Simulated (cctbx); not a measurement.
# What bonding does to the structure factors of TlI

TlI (space group Pm3̄m, No. 221); a = 4.289 Å. Static structure factors of the conventional cell, from a density by PBE in GPAW (a 450 eV cutoff and 5 × 5 × 5 k-points), are set against those of free spherical atoms at the same places. The geometry is the one relaxed with PBE.

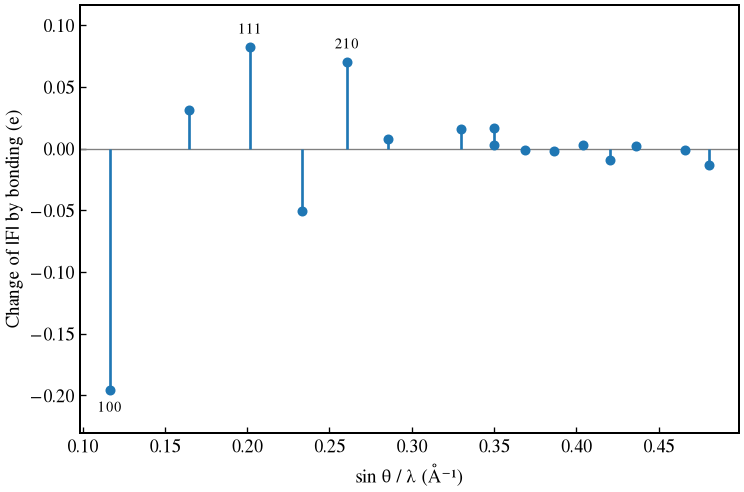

Among the reflections shown the largest change is on 100: |F| goes from 27.46 to 27.27 e, a change of −0.7 %. Past 0.33 Å⁻¹ no reflection shown changes by more than 0.02 e. Bonding rearranges the outer electrons, which are spread out and therefore scatter to small angles alone.

The structure is taken as given: this run doesn't tell whether it is the form that the compound takes at room conditions.

Values given without a source come from calculations.

Wall times in the study that this comes from, which may hold more runs than are used here (TlI), on shared hosts:

| program | run | level | atoms | k-mesh | cutoff | hardware | wall time |
| --- | --- | --- | --- | --- | --- | --- | --- |
| GPAW | SCF and density | PBE | 2 | 5×5×5 | 450 eV | 4 MPI ranks of Arm Neoverse V2 | 4.2 s |
| cctbx | structure factors | – | – | – | – | 1 thread of Arm Neoverse V2 | 0.24 s |

Each time is that of one step. Some steps read the files of earlier runs, which need not all be listed here.
